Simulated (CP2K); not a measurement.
# C 1s spectrum of s-triazine

S-triazine (C₃H₃N₃) as a free molecule: its C 1s excitations, computed by linear-response time-dependent DFT in CP2K (PBE with 45 % exact exchange, aug-cc-pVDZ basis) at a relaxed geometry; the core level is corrected by the GW2X method. Each line is drawn as a Gaussian of 0.5 eV full width. The dashed line marks the ionisation threshold.

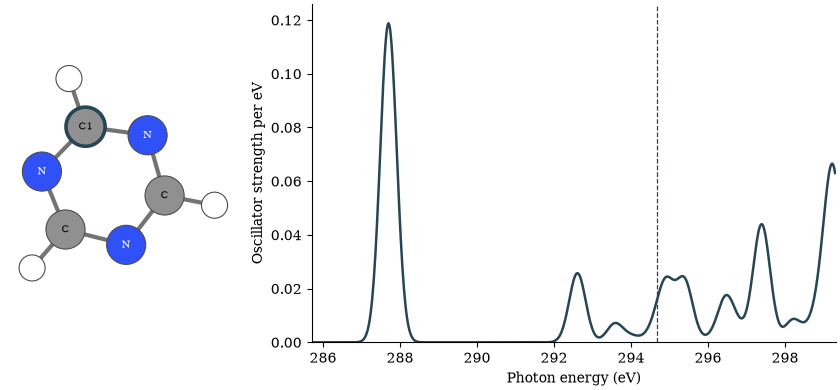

The first maximum lies at 287.7 eV, 7.0 eV below the threshold at 294.7 eV. C1 stands for three atoms with the same bonds; the curves are for one atom. C 1s lines computed in this way lie anywhere from about right to 2.5 eV too high, depending on the molecule; vibrations are left out. Lines above the threshold stand for a continuum and depend on the basis set.

The run (CP2K, core-level spectrum, PBEh(45%), all-electron, C3H3N3, 9 atoms, basis aug-cc-pVDZ) took 14 s on 2 threads of Arm Neoverse V2, shared host.
